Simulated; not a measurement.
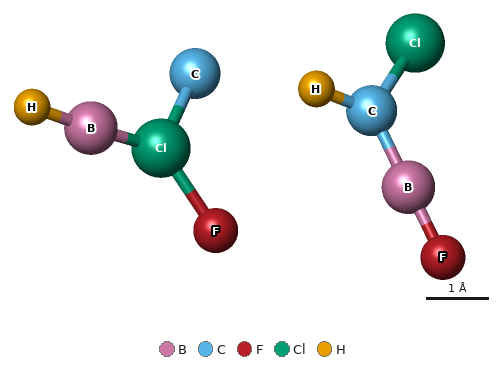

Two geometries of CHBClF, drawn at one scale. One is the start of a relaxation, the other its converged end. The picture is a ball-and-stick view, seen at a tilt.

All numbers below come from RKS PBE-D4/def2-SVP. Settings: force threshold 0.03 eV/Å; at most 250 steps.

**Which one is relaxed?**

The right one is the relaxed one. The atom that moves furthest after the best rigid fit is the Cl atom (1.97 Å). By element the largest moves are Cl 1.97 Å, C 1.89 Å, B 1.48 Å, H 0.83 Å, F 0.82 Å. Some distances before and after: C–H 3.611 → 1.100 Å, Cl–F 1.620 → 3.858 Å, B–F 2.737 → 1.293 Å, B–Cl 1.394 → 2.727 Å. New bonds form, among them: B–C (2.64 → 1.40 Å), B–F (2.74 → 1.29 Å), C–H (3.61 → 1.10 Å). Bonds break, among them: B–Cl (1.39 → 2.73 Å), B–H (1.17 → 2.23 Å), Cl–F (1.62 → 3.86 Å). After 58 accepted moves (62 points after the start) the energy has fallen by 13.627 eV. Largest force component: 13 eV/Å at the start, 0.015 eV/Å at the end. The line search rejected the trial steps at points 44, 55, 59, 60 of the run, counted from 0. The run took 47 s on 2 threads of Intel Xeon Platinum 8488C, with other jobs on the host.
